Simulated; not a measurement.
# Ti2Rh: one candidate of a structure search, part 2 of 3

The task: take a trial cell of Ti2Rh to zero force and stress.

DFT PBE, scalar-relativistic, plane waves, PAW. Earlier steps stand in the parts before.

## (3) Coarse relaxation

Contents of input.yaml:

```yaml
crystal:
  lattice:
    - [0.0, 3.65161536, 3.65161536]
    - [3.65161536, 0.0, 3.65161536]
    - [3.65161536, 3.65161536, 0.0]
  atoms:
    - { symbol: Ti, position: [0.84954388, 0.84954388, 0.84954388] }
    - { symbol: Ti, position: [0.84954388, 0.84954388, 0.45136837] }
    - { symbol: Ti, position: [0.84954388, 0.45136837, 0.84954388] }
    - { symbol: Ti, position: [0.45136837, 0.84954388, 0.84954388] }
    - { symbol: Rh, position: [0.5, 0.5, 0.5] }
    - { symbol: Rh, position: [0.0, 0.0, 0.0] }
basis:
  ecutwfc: 420
kpoints:
  mp_grid: { grid: [4, 4, 4] }
hamiltonian:
  xc: pbe
scf:
  occupations: { method: gaussian, width: 0.1 }
  lower_state_search: "off"
output:
  forces: true
  stress: true
  eigenvalues: true
relax:
  adjacent_minimum: "off"
  f_tol: 0.04
  max_steps: 70
  cell: { stress_tol: 0.4 }
```

Started as:

```console
$ dft run input.yaml --threads 1 --pin off --max-ram 2560MiB --backend cpu --events-out ev --progress --plain --runs-dir out
```

What it wrote:

```text
Warning: RAYON_NUM_THREADS=1 ignored (pool sized by the plan → 1); use --threads N
Engine: dft, aarch64-unknown-linux-gnu
Pseudopotentials: kind: paw
Pseudopotential: Ti, paw, valence charge 12, recommended cutoff 420 eV (normal), Ti.paw
Pseudopotential: Rh, paw, valence charge 17, recommended cutoff 420 eV (normal), Rh.paw
Functional definition: PBE
  parameter kappa = 0.804
  parameter beta = 0.06672455060314922
  exchange = pbe_x(kappa = kappa, mu = beta*pi^2/3)
  correlation = pbe_c(beta = beta)
Crystal: 6 atoms, lattice volume = 97.383 Å³
Basis set: ecut = 420 eV, 1917 PW (Γ), exchange–correlation on 72×72×72 points (8 copies of the dense FFT grid, shifted against one another)
Bands: 50, of which v1, the nominal top of the filled ones, is band 41 counted from 1 (40 counted from 0)
Symmetry: 24 space group operations
Space group: F-43m (ITA 216), of the structure as read, at distance tolerance 4.6e-5 Å
k-points: 8 of 64 (time reversal used)
Non-local potential: Ti, projectors of the file, l = 0: 3, l = 1: 2, l = 2: 3, l = 3: 1
Non-local potential: Rh, projectors of the file, l = 0: 3, l = 1: 2, l = 2: 2, l = 3: 1
PAW form: soft (Blöchl's): semilocal exchange-correlation on the pseudo side does not see the compensation charge
PAW one-centre angular grid: Ti, 590 points (default); XC on 64 Gauss nodes
PAW one-centre angular grid: Rh, 590 points (default); XC on 64 Gauss nodes
Initial density: superposition of atomic densities (neutral atoms: chi_scale 0, normalization atom), corrected by the library's trained network
Initial wavefunctions: pseudopotential atomic-orbital guess
Functional: x = pbe(κ = 0.804, μ = 0.2195149727645171), c = pbe(β = 0.06672455060314922)
SCF iter   1: F=—  HF=-22785.122046 eV  |F-HF|=—  |Δ(HF+E_count)|=         —  Δρ=2.82e-2  dr2=1.46e0  ethr=1.77e-3  ⟨swp⟩=6.2  Hψ=1538  notcnv=0  defer=2
preconditioner: auto → LDOS  [metal: Δε(μ)=0.065 eV  Ē_g=4.743 eV  σ=0.100 eV  W_gap=0.33  n_scr=26 (ndim 8)  ℏωp=21.9 eV  f_vac=0.064  D(μ)=7.96/eV (n_scr^D=88)  β→1.0]
SCF iter   2: F=—  HF=-22785.028004 eV  |F-HF|=—  |Δ(HF+E_count)|=   9.40e-2  Δρ=2.40e-2  dr2=6.74e-1  ethr=1.77e-3  ⟨swp⟩=2.6  Hψ=664  notcnv=0  defer=20
SCF iter   3: F=—  HF=-22784.940287 eV  |F-HF|=—  |Δ(HF+E_count)|=   8.77e-2  Δρ=7.44e-3  dr2=6.08e-2  ethr=8.22e-4  ⟨swp⟩=2.0  Hψ=779  notcnv=0  defer=19
SCF iter   4: F=—  HF=-22784.936554 eV  |F-HF|=—  |Δ(HF+E_count)|=   3.73e-3  Δρ=2.32e-3  dr2=4.65e-3  ethr=7.42e-5  ⟨swp⟩=2.0  Hψ=492  notcnv=0  defer=19
SCF iter   5: F=—  HF=-22784.937253 eV  |F-HF|=—  |Δ(HF+E_count)|=   6.99e-4  Δρ=1.32e-3  dr2=5.06e-4  ethr=5.67e-6  ⟨swp⟩=2.0  Hψ=561  notcnv=0  defer=19
SCF iter   6: F=—  HF=-22784.938004 eV  |F-HF|=—  |Δ(HF+E_count)|=   7.51e-4  Δρ=5.04e-4  dr2=8.17e-5  ethr=6.17e-7  ⟨swp⟩=2.1  Hψ=518  notcnv=0  defer=19
SCF iter   7: F=—  HF=-22784.938155 eV  |F-HF|=—  |Δ(HF+E_count)|=   1.51e-4  Δρ=1.84e-4  dr2=1.80e-5  ethr=9.96e-8  ⟨swp⟩=2.4  Hψ=646  notcnv=0  defer=19
SCF iter   8: F=—  HF=-22784.938163 eV  |F-HF|=—  |Δ(HF+E_count)|=   8.89e-6  Δρ=4.16e-5  dr2=6.26e-7  ethr=2.19e-8  ⟨swp⟩=2.2  Hψ=575  notcnv=0  defer=19
SCF iter   9: F=-22784.938164 eV  HF=-22784.938164 eV  |F-HF|=5.28e-8  |Δ(HF+E_count)|=   8.72e-7  Δρ=8.65e-6  dr2=3.35e-8  ethr=1.22e-10  ⟨swp⟩=12.2  Hψ=1727  notcnv=0
SCF 1 converged in 9 iterations: F = -22784.938164 eV  dr2 = 3.35e-8
relax step   1: F+E_penalty+E_count = -22784.93816441 eV  Δ(F+E_penalty+E_count) = +0.000e0 eV  max|allowed force component| = 9.553e-1 eV/Å  Δτ_max = 0.0000 Å  P = +72.892 GPa  Ω = 97.383 Å³  (9 SCF iters, dr2 threshold 1.00e-7 eV, accepted)
Crystal: 6 atoms, lattice volume = 112.320 Å³
Basis set: ecut = 420 eV, 2133 PW (Γ), exchange–correlation on 72×72×72 points (8 copies of the dense FFT grid, shifted against one another)
Initial density: handed on by an earlier stage of this run
Initial wavefunctions: those handed on with the density
SCF iter   1: F=—  HF=-22791.595231 eV  |F-HF|=—  |Δ(HF+E_count)|=         —  Δρ=7.93e-2  dr2=1.62e1  ethr=3.10e-3  ⟨swp⟩=9.4  Hψ=1699  notcnv=0  defer=2
preconditioner: auto → LDOS  [metal: Δε(μ)=0.050 eV  Ē_g=4.609 eV  σ=0.100 eV  W_gap=0.26  n_scr=26 (ndim 8)  ℏωp=20.4 eV  f_vac=0.087  D(μ)=8.14/eV (n_scr^D=88)  β→1.0]
SCF iter   2: F=—  HF=-22789.968414 eV  |F-HF|=—  |Δ(HF+E_count)|=    1.63e0  Δρ=2.06e-2  dr2=6.00e-1  ethr=3.10e-3  ⟨swp⟩=3.0  Hψ=663  notcnv=0  defer=21
SCF iter   3: F=—  HF=-22789.953637 eV  |F-HF|=—  |Δ(HF+E_count)|=   1.48e-2  Δρ=1.15e-2  dr2=1.45e-1  ethr=7.32e-4  ⟨swp⟩=2.1  Hψ=754  notcnv=0  defer=21
SCF iter   4: F=—  HF=-22789.937253 eV  |F-HF|=—  |Δ(HF+E_count)|=   1.64e-2  Δρ=3.25e-3  dr2=1.64e-2  ethr=1.77e-4  ⟨swp⟩=2.0  Hψ=770  notcnv=0  defer=21
SCF iter   5: F=—  HF=-22789.935732 eV  |F-HF|=—  |Δ(HF+E_count)|=   1.52e-3  Δρ=1.08e-3  dr2=1.12e-3  ethr=2.00e-5  ⟨swp⟩=2.1  Hψ=523  notcnv=0  defer=21
SCF iter   6: F=—  HF=-22789.935833 eV  |F-HF|=—  |Δ(HF+E_count)|=   1.01e-4  Δρ=4.11e-4  dr2=1.30e-4  ethr=1.37e-6  ⟨swp⟩=2.0  Hψ=599  notcnv=0  defer=21
SCF iter   7: F=—  HF=-22789.935867 eV  |F-HF|=—  |Δ(HF+E_count)|=   3.47e-5  Δρ=1.79e-4  dr2=1.18e-5  ethr=1.59e-7  ⟨swp⟩=2.0  Hψ=487  notcnv=0  defer=21
SCF iter   8: F=—  HF=-22789.935892 eV  |F-HF|=—  |Δ(HF+E_count)|=   2.44e-5  Δρ=8.49e-5  dr2=2.06e-6  ethr=1.43e-8  ⟨swp⟩=2.2  Hψ=541  notcnv=0  defer=21
SCF iter   9: F=—  HF=-22789.935898 eV  |F-HF|=—  |Δ(HF+E_count)|=   6.28e-6  Δρ=2.85e-5  dr2=7.15e-7  ethr=7.32e-10  ⟨swp⟩=11.4  Hψ=1871  notcnv=0
SCF iter  10: F=-22789.935898 eV  HF=-22789.935898 eV  |F-HF|=1.90e-8  |Δ(HF+E_count)|=   4.50e-7  Δρ=7.03e-6  dr2=4.85e-8  ethr=7.32e-10  ⟨swp⟩=5.0  Hψ=1391  notcnv=0
SCF 2 converged in 10 iterations: F = -22789.935898 eV  dr2 = 4.85e-8
relax step   2: F+E_penalty+E_count = -22789.93589837 eV  Δ(F+E_penalty+E_count) = -4.998e0 eV  max|allowed force component| = 9.562e-1 eV/Å  Δτ_max = 0.0256 Å  P = +38.569 GPa  Ω = 112.320 Å³  energy of the carried Pulay correction = -1.430e-2 eV  (10 SCF iters, dr2 threshold 6.00e-7 eV, accepted)
Crystal: 6 atoms, lattice volume = 128.720 Å³
Basis set: ecut = 420 eV, 2565 PW (Γ), exchange–correlation on 72×72×72 points (8 copies of the dense FFT grid, shifted against one another)
SCF iter   1: F=—  HF=-22795.109845 eV  |F-HF|=—  |Δ(HF+E_count)|=         —  Δρ=8.12e-2  dr2=2.16e1  ethr=3.10e-3  ⟨swp⟩=10.2  Hψ=1672  notcnv=0
preconditioner: auto → LDOS  [insulator: Δε(μ)=0.137 eV  Ē_g=4.187 eV  σ=0.100 eV  W_gap=0.66  n_scr=26 (ndim 8)  ℏωp=19.1 eV  f_vac=0.104  D(μ)=6.70/eV (n_scr^D=58)  ε∞_Penn≈21.8  β→1.0]
SCF iter   2: F=—  HF=-22793.033525 eV  |F-HF|=—  |Δ(HF+E_count)|=    2.08e0  Δρ=4.41e-2  dr2=4.19e0  ethr=3.10e-3  ⟨swp⟩=3.4  Hψ=761  notcnv=0  defer=21
SCF iter   3: F=—  HF=-22792.911751 eV  |F-HF|=—  |Δ(HF+E_count)|=   1.22e-1  Δρ=1.93e-2  dr2=9.28e-1  ethr=3.10e-3  ⟨swp⟩=2.4  Hψ=635  notcnv=0  defer=20
SCF iter   4: F=—  HF=-22792.862438 eV  |F-HF|=—  |Δ(HF+E_count)|=   4.93e-2  Δρ=4.30e-3  dr2=5.23e-2  ethr=1.13e-3  ⟨swp⟩=2.0  Hψ=538  notcnv=0  defer=20
SCF iter   5: F=—  HF=-22792.858017 eV  |F-HF|=—  |Δ(HF+E_count)|=   4.42e-3  Δρ=2.31e-3  dr2=1.47e-2  ethr=6.37e-5  ⟨swp⟩=2.0  Hψ=493  notcnv=0  defer=20
SCF iter   6: F=—  HF=-22792.857694 eV  |F-HF|=—  |Δ(HF+E_count)|=   3.24e-4  Δρ=7.13e-4  dr2=5.91e-4  ethr=1.80e-5  ⟨swp⟩=1.0  Hψ=380  notcnv=0  defer=20
SCF iter   7: F=—  HF=-22792.857826 eV  |F-HF|=—  |Δ(HF+E_count)|=   1.33e-4  Δρ=2.09e-4  dr2=3.12e-5  ethr=7.20e-7  ⟨swp⟩=2.5  Hψ=642  notcnv=0  defer=20
SCF iter   8: F=—  HF=-22792.857883 eV  |F-HF|=—  |Δ(HF+E_count)|=   5.66e-5  Δρ=8.69e-5  dr2=5.46e-6  ethr=3.80e-8  ⟨swp⟩=2.1  Hψ=584  notcnv=0  defer=20
SCF iter   9: F=—  HF=-22792.857892 eV  |F-HF|=—  |Δ(HF+E_count)|=   9.12e-6  Δρ=3.51e-5  dr2=1.06e-6  ethr=6.66e-9  ⟨swp⟩=2.0  Hψ=512  notcnv=0  defer=20
SCF iter  10: F=-22792.857894 eV  HF=-22792.857894 eV  |F-HF|=1.18e-7  |Δ(HF+E_count)|=   1.41e-6  Δρ=1.26e-5  dr2=1.11e-7  ethr=7.32e-10  ⟨swp⟩=12.4  Hψ=1849  notcnv=0
SCF 3 converged in 10 iterations: F = -22792.857894 eV  dr2 = 1.11e-7
relax step   3: F+E_penalty+E_count = -22792.85789363 eV  Δ(F+E_penalty+E_count) = -2.922e0 eV  max|allowed force component| = 4.821e-1 eV/Å  Δτ_max = 0.0202 Å  P = +18.499 GPa  Ω = 128.720 Å³  energy of the carried Pulay correction = -2.785e-2 eV  (10 SCF iters, dr2 threshold 6.00e-7 eV, accepted)
[... 14 lines left out ...]
relax step   4: F+E_penalty+E_count = -22794.12289536 eV  Δ(F+E_penalty+E_count) = -1.265e0 eV  max|allowed force component| = 1.731e-1 eV/Å  Δτ_max = 0.0210 Å  P = +4.103 GPa  Ω = 146.646 Å³  energy of the carried Pulay correction = -4.062e-2 eV  (10 SCF iters, dr2 threshold 6.00e-7 eV, accepted)
[... 13 lines left out ...]
relax step   5: F+E_penalty+E_count = -22794.20168953 eV  Δ(F+E_penalty+E_count) = -7.879e-2 eV  max|allowed force component| = 3.154e-2 eV/Å  Δτ_max = 0.0088 Å  P = -0.145 GPa  Ω = 152.810 Å³  energy of the carried Pulay correction = -4.460e-2 eV  (9 SCF iters, dr2 threshold 6.00e-7 eV, accepted)
[... 13 lines left out ...]
relax step   6: F+E_penalty+E_count = -22794.67253020 eV  Δ(F+E_penalty+E_count) = -4.708e-1 eV  max|allowed force component| = 3.909e-2 eV/Å  Δτ_max = 0.0000 Å  P = +4.991 GPa  Ω = 152.810 Å³  stress off target by 4.99e0 GPa  SCF on the basis re-selected at this cell (its energy is not comparable with the rows above)  (8 SCF iters)
[... 14 lines left out ...]
relax step   7: F+E_penalty+E_count = -22794.83592552 eV  Δ(F+E_penalty+E_count) = -1.634e-1 eV  max|allowed force component| = 3.202e-2 eV/Å  Δτ_max = 0.0070 Å  P = +2.210 GPa  Ω = 160.268 Å³  energy of the carried Pulay correction = -2.159e-3 eV  (9 SCF iters, dr2 threshold 6.00e-7 eV, accepted)
[... 14 lines left out ...]
relax step   8: F+E_penalty+E_count = -22794.87562447 eV  Δ(F+E_penalty+E_count) = -3.970e-2 eV  max|allowed force component| = 5.033e-2 eV/Å  Δτ_max = 0.0004 Å  P = -0.486 GPa  Ω = 168.883 Å³  energy of the carried Pulay correction = -6.228e-3 eV  (10 SCF iters, dr2 threshold 6.00e-7 eV, accepted)
[... 10 lines left out ...]
relax step   9: F+E_penalty+E_count = -22794.87922778 eV  Δ(F+E_penalty+E_count) = -3.603e-3 eV  max|allowed force component| = 7.526e-3 eV/Å  Δτ_max = 0.0013 Å  P = -0.024 GPa  Ω = 167.325 Å³  energy of the carried Pulay correction = -5.444e-3 eV  (6 SCF iters, dr2 threshold 5.92e-7 eV, accepted)
iter 1 solved again at ethr=4.90e-6 eV; its pass at ethr=3.10e-3 eV (dr2=4.02e-3 eV) is discarded
SCF iter   1: F=—  HF=-22794.868978 eV  |F-HF|=—  |Δ(HF+E_count)|=         —  Δρ=5.64e-4  dr2=7.49e-5  ethr=4.90e-6  ⟨swp⟩=3.0  Hψ=2351  notcnv=0
preconditioner: auto → LDOS  [metal: Δε(μ)=0.027 eV  Ē_g=2.744 eV  σ=0.100 eV  W_gap=0.15  n_scr=50 (ndim 8)  ℏωp=16.7 eV  f_vac=0.120  D(μ)=11.51/eV (n_scr^D=136)  β→1.0]
SCF iter   2: F=—  HF=-22794.881758 eV  |F-HF|=—  |Δ(HF+E_count)|=   1.28e-2  Δρ=1.67e-4  dr2=9.92e-5  ethr=9.14e-8  ⟨swp⟩=3.0  Hψ=642  notcnv=0
SCF iter   3: F=—  HF=-22794.881744 eV  |F-HF|=—  |Δ(HF+E_count)|=   1.40e-5  Δρ=4.89e-5  dr2=8.22e-6  ethr=9.14e-8  ⟨swp⟩=2.0  Hψ=530  notcnv=0
SCF iter   4: F=—  HF=-22794.881752 eV  |F-HF|=—  |Δ(HF+E_count)|=   8.86e-6  Δρ=4.06e-5  dr2=5.57e-6  ethr=1.00e-8  ⟨swp⟩=2.0  Hψ=646  notcnv=0
SCF iter   5: F=—  HF=-22794.881915 eV  |F-HF|=—  |Δ(HF+E_count)|=   1.62e-4  Δρ=2.65e-5  dr2=1.75e-6  ethr=6.79e-9  ⟨swp⟩=2.0  Hψ=533  notcnv=0
SCF iter   6: F=—  HF=-22794.881916 eV  |F-HF|=—  |Δ(HF+E_count)|=   9.79e-7  Δρ=6.36e-6  dr2=1.26e-7  ethr=2.14e-9  ⟨swp⟩=2.0  Hψ=537  notcnv=0
SCF iter   7: F=-22794.881916 eV  HF=-22794.881916 eV  |F-HF|=3.09e-10  |Δ(HF+E_count)|=   7.10e-9  Δρ=1.22e-6  dr2=3.00e-9  ethr=4.68e-12  ⟨swp⟩=4.4  Hψ=1700  notcnv=0
SCF 10 converged in 7 iterations: F = -22794.881916 eV  dr2 = 3.00e-9
relax step  10: F+E_penalty+E_count = -22794.88191562 eV  Δ(F+E_penalty+E_count) = -2.688e-3 eV  max|allowed force component| = 8.343e-3 eV/Å  Δτ_max = 0.0000 Å  P = -0.070 GPa  Ω = 167.325 Å³  stress off target by 7.03e-2 GPa  SCF on the basis re-selected at this cell (its energy is not comparable with the rows above)  (7 SCF iters)
basis re-selected at this cell: Δ(F+E_penalty+E_count) = -2.688e-3 eV, ΔP = -0.047 GPa vs the last step (what re-selecting the basis moved, of the pressure what is left beyond the Pulay correction that the steps carried, after the strain that the cell walked since its last selection, with what the two solves' SCF thresholds leave and, on support functions, any second-order correction that the steps lacked; it is no measure of the basis error at this ecutwfc). This SCF's stress stands 7.03e-2 GPa from its target on what of the cell is left free (relax.cell.stress_tol is 4.00e-1 GPa) and its largest allowed force component is 8.34e-3 eV/Å (relax.f_tol is 4.00e-2 eV/Å): within both
SCF converged after 7 iterations
Free energy (F): -22794.881916 eV
Harris-Foulkes:  -22794.881916 eV  (|F-HF|=3.09e-10)
Internal energy: -22794.824494 eV  (E = F + TS)
E sigma→0 (E₀):  -22794.853205 eV
Entropy (-TS):   -0.057421 eV (-9.570 meV/atom)
Fermi energy:    7.375936 eV
--- Per-component energies (eV) ---
  E_band       = -1571.267065
  E_kinetic    = 2238.511601
  E_local      = -11601.756392  (includes V_loc(G=0)·N_el)
  E_nonlocal   = 761.060952
  E_hartree    = 4652.049112
  E_xc         = -824.267983
  E_vxc        = -1031.925056  (∫ρ·V_xc dr)
  E_paw        = -11373.861693  (= ΣΔE_a)
  E_vpaw       = -1241.254495  (= ΣTr[D̂ρ^β])
  E_aug_tail   = 0.002328  (compensation charges beyond the density's cutoff)
  E_ewald      = -6646.562419
  E_smearing   = -0.057421  (= −TS)
  E_closure    = 0.000000  (closes the sum)
  Σ components = -22794.881916   (vs F -22794.881916, Δ=0.00e0)
--- Forces (eV/Å), atoms counted from 1 ---
  atom   1  Ti     0.00834262     0.00834262     0.00834262
  atom   2  Ti    -0.00834262    -0.00834262     0.00834262
  atom   3  Ti    -0.00834262     0.00834262    -0.00834262
  atom   4  Ti     0.00834262    -0.00834262    -0.00834262
  atom   5  Rh     0.00000000     0.00000000     0.00000000
  atom   6  Rh    -0.00000000     0.00000000     0.00000000
  max |Σ_I F_I| component: 2.64e-16 eV/Å
--- Stress (GPa, compression-positive) ---
       -0.070264      -0.000000      -0.000000
       -0.000000      -0.070264      -0.000000
       -0.000000      -0.000000      -0.070264
  P = ⅓ Tr σ = -0.0703 GPa (-0.703 kbar)
--- Band table (eV; the first three rows and the last of 8) ---
  k-point 0: bands = ["-71.4627", "-69.7403", "-49.6028", "-49.4209", "-49.4209", "-49.4209", "-39.4779", "-39.4779", "-39.4779", "-37.6335", "-37.6335", "-37.6335", "-26.3468", "-26.0293", "-26.0293", "-26.0293", "-25.9482", "-25.9482", "-25.6161", "-25.6161", "-25.6161", "-25.3641", "-25.3641", "-25.3641", "2.9467", "3.6281", "3.6281", "3.9277", "3.9277", "3.9277", "5.2147", "5.9773", "5.9773", "5.9773", "6.7054", "6.7054", "6.7674", "6.7674", "6.7674", "6.9426", "6.9426", "6.9426", "7.9025", "7.9025", "8.8073", "9.2874", "9.2874", "9.2874", "9.3482", "9.3482"]
  k-point 1: bands = ["-71.4627", "-69.7403", "-49.6063", "-49.4209", "-49.4209", "-49.4172", "-39.4785", "-39.4779", "-39.4779", "-37.6335", "-37.6335", "-37.6335", "-26.3284", "-26.0353", "-26.0302", "-26.0302", "-25.9454", "-25.9454", "-25.6201", "-25.6201", "-25.6161", "-25.3771", "-25.3621", "-25.3621", "3.1864", "3.6524", "3.6524", "3.7913", "3.9249", "3.9249", "5.4520", "5.9989", "5.9989", "6.0029", "6.5304", "6.5304", "6.6286", "6.9142", "6.9142", "6.9443", "7.2559", "7.2559", "7.8000", "7.8000", "8.1420", "8.7789", "8.7789", "8.9433", "9.3170", "9.3170"]
  k-point 2: bands = ["-71.4627", "-69.7403", "-49.6097", "-49.4209", "-49.4209", "-49.4137", "-39.4791", "-39.4778", "-39.4778", "-37.6335", "-37.6335", "-37.6335", "-26.3087", "-26.0424", "-26.0311", "-26.0311", "-25.9425", "-25.9425", "-25.6242", "-25.6242", "-25.6161", "-25.3904", "-25.3602", "-25.3602", "3.2522", "3.6772", "3.6772", "3.9209", "3.9209", "4.1890", "5.1141", "6.0035", "6.0477", "6.0477", "6.4094", "6.4216", "6.4216", "7.1018", "7.1018", "7.2432", "7.4922", "7.4922", "7.7253", "7.7253", "8.0152", "8.2297", "8.3935", "8.3935", "9.1667", "9.1667"]
  k-point 7: bands = ["-71.4627", "-69.7403", "-49.6119", "-49.4209", "-49.4209", "-49.4114", "-39.4796", "-39.4778", "-39.4777", "-37.6335", "-37.6335", "-37.6335", "-26.2953", "-26.0392", "-26.0389", "-26.0323", "-25.9421", "-25.9390", "-25.6246", "-25.6242", "-25.6211", "-25.4037", "-25.3577", "-25.3564", "3.2894", "3.5657", "3.7405", "3.7642", "3.8977", "4.8361", "5.2859", "5.5870", "6.1338", "6.2111", "6.4985", "6.5144", "6.6232", "6.7694", "7.2105", "7.2131", "7.3830", "7.4577", "7.7237", "7.8078", "7.9193", "7.9718", "8.0235", "8.5028", "9.0425", "9.0528"]
--- Relaxed structure (8 steps of the walk, 8 accepted, 2 SCFs on fresh bases) ---
  F+E_penalty+E_count = -22794.88191562 eV   max|allowed force component| = 8.343e-3 eV/Å   (the final SCF, on the basis selected at the relaxed cell)
  cell:  # Å, volume = 167.3254 Å³
    - [1.0496193783605565e-33, 4.373649611403798, 4.373649611403798]
    - [4.373649611403798, 4.502384134556617e-33, 4.373649611403798]
    - [4.373649611403798, 4.373649611403798, 4.510346577221926e-33]
  atoms:
    - { symbol: Ti, position: [0.8521651000995627, 0.8521651000995627, 0.8521651000995627] }
    - { symbol: Ti, position: [0.8521651000995627, 0.8521651000995627, 0.4435046997013119] }
    - { symbol: Ti, position: [0.8521651000995627, 0.4435046997013119, 0.8521651000995627] }
    - { symbol: Ti, position: [0.4435046997013119, 0.8521651000995627, 0.8521651000995627] }
    - { symbol: Rh, position: [0.49999999999999994, 0.49999999999999994, 0.49999999999999994] }
    - { symbol: Rh, position: [2.783554640510592e-20, -3.7732142453893606e-20, 2.6536377774335825e-19] }
```

Wall time 60 s (1 thread of Arm Neoverse V2, shared host); peak memory 0.41 GiB.

The steps of the relaxation:

| step | E - E(step 1) (eV/cell) | largest force component (eV/Å) | pressure (GPa) | volume (Å³) |
| --- | --- | --- | --- | --- |
| 1 | 0.0000 | 0.9553 | 72.89 | 97.38 |
| 2 | -4.9977 | 0.9563 | 38.57 | 112.32 |
| 3 | -7.9197 | 0.4821 | 18.50 | 128.72 |
| 4 | -9.1847 | 0.1731 | 4.10 | 146.65 |
| 5 | -9.2635 | 0.0315 | -0.15 | 152.81 |
| 6 | -9.7344 | 0.0391 | 4.99 | 152.81 |
| 7 | -9.8978 | 0.0320 | 2.21 | 160.27 |
| 8 | -9.9375 | 0.0503 | -0.49 | 168.88 |
| 9 | -9.9411 | 0.0075 | -0.02 | 167.33 |
| 10 | -9.9438 | 0.0083 | -0.07 | 167.33 |

Step 1 is the start. Steps 6, 10 each repeat the geometry before them on a plane-wave basis chosen anew, so the energy can jump there without any move.

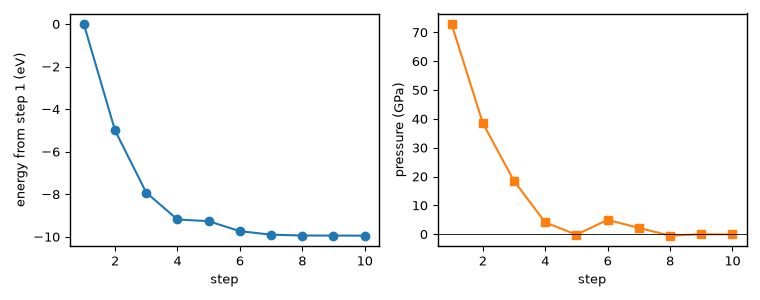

Energy and pressure along the relaxation.

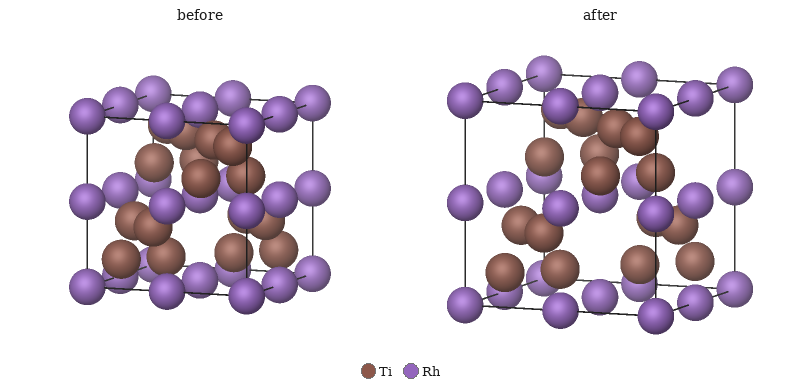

Before and after, at one scale.

Lengths and angles in the start's conventional setting:

|  | before | after | change |
| --- | --- | --- | --- |
| a (Å) | 7.303 | 8.747 | +19.8 % |
| b (Å) | 7.303 | 8.747 | +19.8 % |
| c (Å) | 7.303 | 8.747 | +19.8 % |
| volume (Å³/atom) | 16.23 | 27.89 | +71.8 % |
| shortest distance (Å) | 1.903 | 2.240 | +17.7 % |
| space group (0.01 Å) | F-43m | F-43m | same |

The run keeps the 24 symmetry operations of the start, so it could not have lowered the symmetry.

(Part 2 of 3 ends here.)
